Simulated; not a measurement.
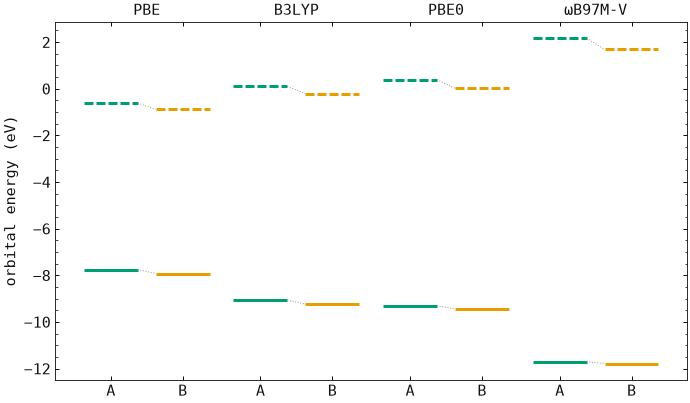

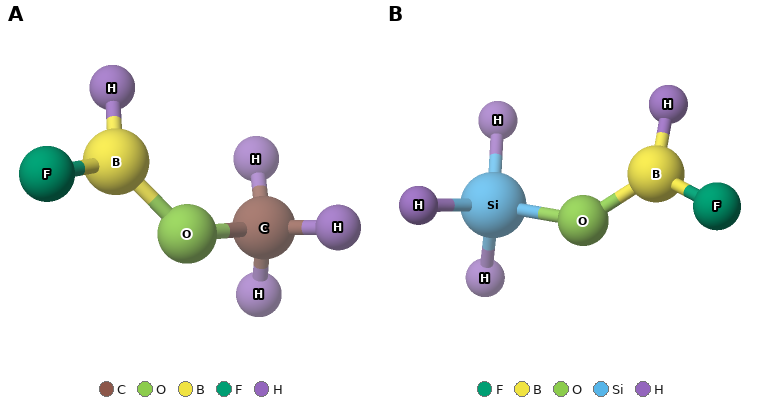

One change: A, CH₄BFO (SMILES COBF), becomes B, BSiH₄OF (SMILES FBO[SiH3]). CH₃ on O is replaced by SiH₃. HOMO (solid) and LUMO (dashed) computed in def2-TZVPP at PBE0-D4/def2-TZVP geometries, both minima by their frequencies, gas phase. Empty levels above zero depend strongly on the basis.

What does the change do to HOMO and LUMO?

PBE: the HOMO falls by 0.17 eV, the LUMO falls by 0.27 eV, and the separation goes from 7.14 to 7.04 eV. B3LYP: the HOMO falls by 0.17 eV, the LUMO falls by 0.30 eV, and the separation goes from 9.16 to 9.03 eV. PBE0: the HOMO falls by 0.14 eV, the LUMO falls by 0.36 eV, and the separation goes from 9.69 to 9.47 eV. ωB97M-V: the HOMO falls by 0.08 eV, the LUMO falls by 0.48 eV, and the separation goes from 13.88 to 13.48 eV.

Do the functionals agree on the effect?

They agree on the direction for both levels; the HOMO shift lies between −0.17 and −0.08 eV and the LUMO shift between −0.48 and −0.27 eV, while the separations themselves differ by up to 6.7 eV between functionals.

Caveats: one conformer of each flexible molecule.
